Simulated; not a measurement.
# NiO3: the cost of one run

Method: DFT r2SCAN, scalar-relativistic, plane waves, PAW.

## Step 1: Starting point

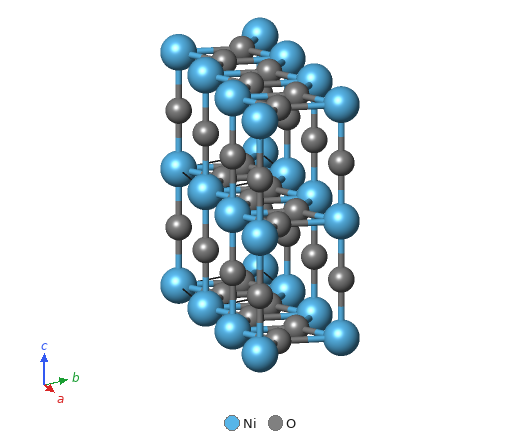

The starting structure, seen slightly off an axis (nickel blue, oxygen grey). 3×1×2 cells are drawn. Atoms on the faces are drawn again on the opposite ones.

Coordinates:

```
CELL_PARAMETERS angstrom
3.33416 0.00000 0.00000
-1.66708 2.88746 0.00000
0.00000 0.00000 3.51886
ATOMIC_POSITIONS crystal
Ni 0.00000 0.00000 0.00000
O 0.00000 0.00000 0.50000
O 0.33333 0.66667 0.00000
O 0.66667 0.33333 0.00000
```

This is candidate A: anti-Li3N type (P6/mmm, No. 191).

(A quick probe on a coarse mesh, which set the mesh and smearing, is not shown.)

## Step 3: Coarse relaxation (candidate A)

Contents of input.yaml:

```yaml
crystal:
  lattice:
    - [3.3341570965, 0.0, 0.0]
    - [-1.6670785482, 2.8874647458, 0.0]
    - [0.0, 0.0, 3.5188568263]
  atoms:
    - { symbol: Ni, position: [0.0, 0.0, 0.0], spin: 1.15 }
    - { symbol: O, position: [0.0, 0.0, 0.5], spin: 0.86 }
    - { symbol: O, position: [0.3333333333, 0.6666666667, 0.0], spin: 0.13 }
    - { symbol: O, position: [0.6666666667, 0.3333333333, 0.0], spin: 0.13 }
basis:
  ecutwfc: 500
kpoints:
  mp_grid: { grid: [6, 6, 6] }
hamiltonian:
  xc: r2scan
scf:
  occupations: { method: gaussian, width: 0.1 }
  lower_state_search: "off"
output:
  forces: true
  stress: true
  eigenvalues: true
  populations: true
magnetization:
  spin_polarized: true
relax:
  adjacent_minimum: "off"
  f_tol: 0.04
  max_steps: 70
  cell: { stress_tol: 0.4 }
```

The run is started by

```bash
> dft run input.yaml --threads 1 --pin off --max-ram 2560MiB --backend cpu --events-out ev --progress --plain --runs-dir out
```

Q: Estimate wall time and peak memory on 1 thread of Intel Xeon 6975P-C (Granite Rapids), shared host.

About 56 s, with a peak of 0.54 GiB.
